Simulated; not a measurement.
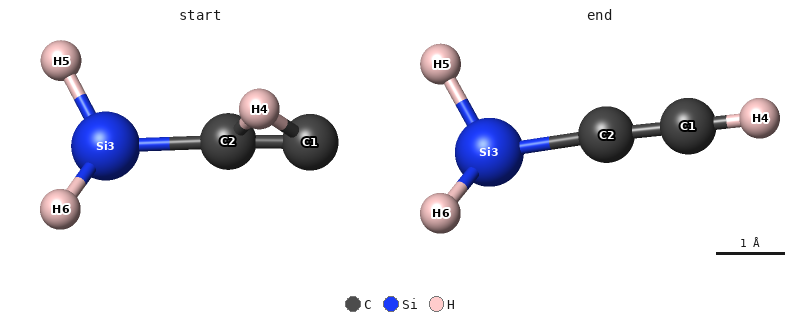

The structure of C2H3Si (multiplicity 2) before (left) and after (right) a relaxation, at one scale.

Style: ball-and-stick. Shown at a tilt.

The run was meant to prepare an end point of a later path (hydrogen shift) calculation, from a guessed geometry; whether the relaxed structure still is that end point isn't judged here.

Level of theory: UKS PBE-D4/def2-SVP. (collinear spin; force threshold 0.02 eV/Å; at most 50 steps)

**What changed between the two?**

Over 15 accepted moves (16 points after the start) the energy falls by 2.621 eV. Largest force component: 8 eV/Å at the start, 0.0094 eV/Å at the end. The line search rejected the trial step at point 13 of the run, counted from 0. H4 moves most after the best rigid fit: 1.50 Å. Largest moves by element: H 1.50 Å, C 0.59 Å, Si 0.31 Å. Among the contacts that change: C2–H4 1.090 → 2.316 Å, C1–H4 1.253 → 1.082 Å, Si3–H5 1.451 → 1.503 Å, C1–C2 1.210 → 1.234 Å. Bonds break: C2–H4 (1.09 → 2.32 Å). Among the angles between lasting bonds that change: C2–C1–H4 52.5° → 179.3°, H5–Si3–H6 118.1° → 112.4°, C2–Si3–H5 115.8° → 111.8°. Cost: 35 s on 1 thread of Arm Neoverse V2 (shared host), peak memory 0.14 GiB.
